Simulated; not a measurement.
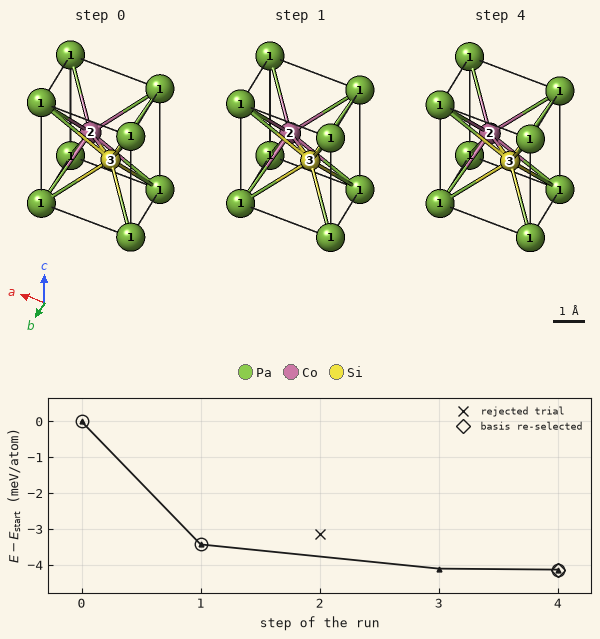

Frames of a relaxation of crystalline PaCoSi (built on the BaPtSb type) (coarse preliminary run), marked on the history of the run. Style: ball-and-stick. Shown: the cell of the calculation, from a free direction.

Case: volume 17.369 Å^3/atom.

These are results of DFT PBEsol, scalar-relativistic, plane waves, PAW, not measurements.

The input:
```yaml
crystal:
  lattice:
    - [4.0753055214, -1.0e-10, 0.0]
    - [-2.0376527606, 3.5293181098, 0.0]
    - [0.0, 0.0, 3.6228442621]
  atoms:
    - { symbol: Pa, position: [0.0, 0.0, 0.0], spin: 0.05 }
    - { symbol: Co, position: [0.6666666667, 0.3333333333, 0.5], spin: 0.05 }
    - { symbol: Si, position: [0.3333333333, 0.6666666667, 0.5] }
basis:
  ecutwfc: 420
  ecutrho_ratio: 4
kpoints:
  mp_grid: { grid: [6, 6, 4] }
hamiltonian:
  xc: pbesol
scf:
  occupations: { method: gaussian, width: 0.05 }
output:
  forces: true
  stress: true
  eigenvalues: true
  populations: true
magnetization:
  spin_polarized: true
relax:
  f_tol: 0.04
  max_steps: 40
  cell: { stress_tol: 0.4, fix: [volume] }
```

Command:
```bash
dft run input.yaml --threads 4 --pin off --max-ram 4096MiB --backend cpu --events-out ev --progress --plain --runs-dir out
```

**Describe the path.**

The atoms keep their places relative to the cell (all moves are under 0.005 Å). The drawn cell changes at constant volume: a = b 4.075 → 4.119 Å (+1.1 %), c 3.623 → 3.546 Å (−2.1 %). Some distances before and after: Pa1–Pa1 3.623 → 3.546 Å, Co2–Si3 2.353 → 2.378 Å. The space group stays P-6m2 (No. 187). Over 2 accepted moves (4 points after the start) the energy falls by 4.1 meV per atom. All forces vanish by symmetry, so only the cell relaxes. The pressure goes from −5.52 to −6.55 GPa. The line search rejected the trial step at point 2 of the run. At 1 point the geometry stayed and the basis and grid were re-selected for the new cell (energy shift of less than 0.05 meV per atom at most each time). The program noted that the starting moments weren't kept. From step 0 to 1: energy −3.4 meV per atom. From step 1 to 4: energy −0.7 meV per atom.

```
step  E − E(0), meV/atom  pressure, GPa                      note
   0                0.00          -5.52                          
   1               -3.43          -6.18                          
   2               -3.14          -6.94                  rejected
   3               -4.10          -6.56                          
   4               -4.13          -6.55  same geometry, new basis
```

Limits of the set-up: the k-point mesh is coarse for a cell with partly filled bands.

Cost: the PBEsol fixed-volume relaxation behind this (3 atoms in its input) needed 12 s (wall time) on 4 threads of Arm Neoverse V2. The host was shared, and the program was a development build.
